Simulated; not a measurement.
# Single-point calculation of Ge₂N₂H₆

- system: Ge₂N₂H₆ (cyclo-(H2GeNH)2)
- method: RKS B3LYP-D3/def2-mTZVP

The geometry comes from this level: B3LYP-D4/def2-SVP.

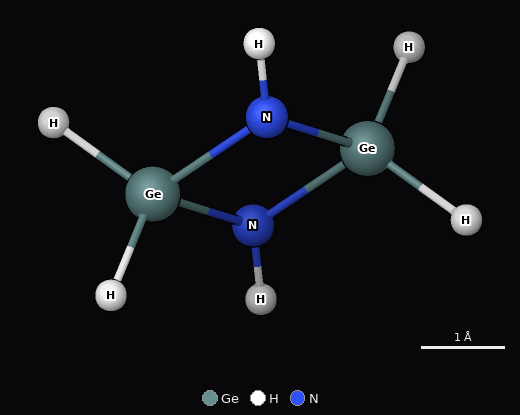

The structure (ball-and-stick view, seen at a tilt). Sticks mark near contacts.

### What the run reported

- outcome: refused by the program
- hardware: 4 threads of Arm Neoverse V2, 23 GiB of memory available, shared host

### What went wrong

A setting was made wrong on purpose: method. The program refused the input: “YAML parse error: error: line 16 column 19: hamiltonian.xc: no functional is named "B3LYP-D3" …”

### The input
```yaml
crystal:
  periodic: [false, false, false]
  atoms:
    - {symbol: Ge, position_ang: [1.365284, -0.021937, -0.026971]}
    - {symbol: H, position_ang: [2.238584, -1.301967, -0.021047]}
    - {symbol: H, position_ang: [2.281198, 1.227260, -0.067021]}
    - {symbol: N, position_ang: [0.025094, 0.033527, 1.265274]}
    - {symbol: Ge, position_ang: [-1.365272, 0.023629, 0.025932]}
    - {symbol: H, position_ang: [-2.279928, -1.226547, 0.066521]}
    - {symbol: H, position_ang: [-2.239845, 1.302716, 0.020586]}
    - {symbol: N, position_ang: [-0.025075, -0.030744, -1.267117]}
    - {symbol: H, position_ang: [0.050690, 0.596742, 2.109930]}
    - {symbol: H, position_ang: [-0.050721, -0.602658, -2.106068]}
basis:
  gaussian: {orbitals: def2-mTZVP}
hamiltonian: {xc: {name: B3LYP-D3}}
output: {forces: true}
```

Command:
```bash
dft run in.yaml --threads 4 --pin off --events-out ev --progress --plain --max-ram 3916MiB
```

### Output
```
Error: YAML parse error: error: line 16 column 19: hamiltonian.xc: no functional is named "B3LYP-D3"; the names, which are not case-sensitive, are SVWN5, SPW92, PBE, PBE0, PBEsol, revPBE, revPBE0, RPBE, rPW86-PBE, HSE06, wPBEh, LC-wPBE, HISS, HF, BLYP, B3LYP, B3LYP5, BHLYP, CAM-B3LYP, r2SCAN, r2SCANh, r2SCAN0, r2SCAN50, B97, wB97, wB97X, wB97X-V, B97M-V, wB97M-V, B2PLYP, B2GP-PLYP, PBE0-DH, PBE-QIDH
  --> <input>:16:19
   |
14 | basis:
15 |   gaussian: {orbitals: def2-mTZVP}
16 | hamiltonian: {xc: {name: B3LYP-D3}}
   |                   ^ hamiltonian.xc: no functional is named "B3LYP-D3"; the names, which are not case-sensitive, are SVWN5, SPW92, PBE, PBE0, PBEsol, revPBE, revPBE0, RPBE, rPW86-PBE, HSE06, wPBEh, LC-wPBE, HISS, HF, BLYP, B3LYP, B3LYP5, BHLYP, CAM-B3LYP, r2SCAN, r2SCANh, r2SCAN0, r2SCAN50, B97, wB97, wB97X, wB97X-V, B97M-V, wB97M-V, B2PLYP, B2GP-PLYP, PBE0-DH, PBE-QIDH
17 | output: {forces: true}
   |
```

The run behind this (10 atoms in its input) lasted 0.05 s of wall time on 4 threads of Arm Neoverse V2. The machine was shared, and the program was a development build.
